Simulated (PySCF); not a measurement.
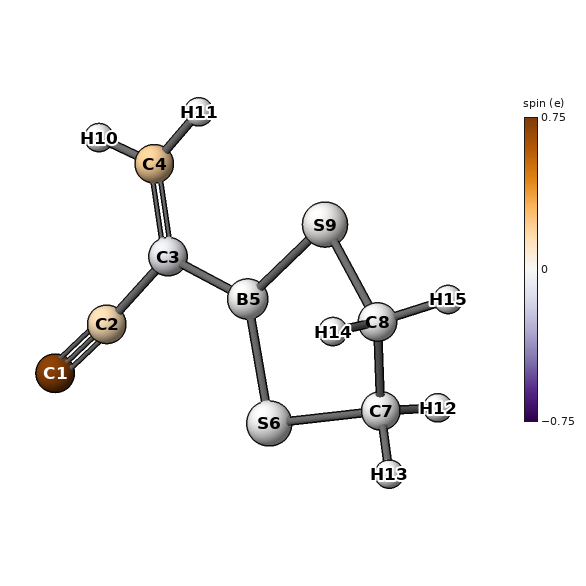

Atoms are coloured by their Mulliken spin populations. The species is neutral and a spin doublet. The geometry was computed by an optimisation with GFN2-xTB. No frequency run is at hand to confirm it as a minimum. Properties computed with UKS B3LYP, pcH-1 on B C H S, non-relativistic (PySCF 2.14.0).

> Which atom carries the largest spin population?

C1 (0.71 e).

> Which atom has the lowest spin population?

C3 (−0.05 e); a negative value comes from spin polarisation.

List the Mulliken spin populations.

```json
{"atom": "C1", "value (e)": "0.71"}
{"atom": "C2", "value (e)": "0.15"}
{"atom": "C3", "value (e)": "−0.05"}
{"atom": "C4", "value (e)": "0.20"}
{"atom": "B5", "value (e)": "0.00"}
{"atom": "S6", "value (e)": "−0.01"}
{"atom": "C7", "value (e)": "0.00"}
{"atom": "C8", "value (e)": "0.00"}
{"atom": "S9", "value (e)": "0.01"}
{"atom": "H10", "value (e)": "−0.01"}
{"atom": "H11", "value (e)": "−0.01"}
{"atom": "H12", "value (e)": "0.00"}
{"atom": "H13", "value (e)": "0.00"}
{"atom": "H14", "value (e)": "0.00"}
{"atom": "H15", "value (e)": "0.00"}
```

Mulliken values depend strongly on the basis set. The geometry is semi-empirical. Around B such bond lengths and angles can be off by a tenth of an ångström or more and by several degrees, and values that hang on the shape move with them.

Time and hardware: the PySCF run behind this (15 atoms in its input) took 4.5 min of wall time on one thread of Intel Xeon Platinum 8259CL, with a peak memory of 1 GiB. The host was shared with other jobs, which can slow a run.
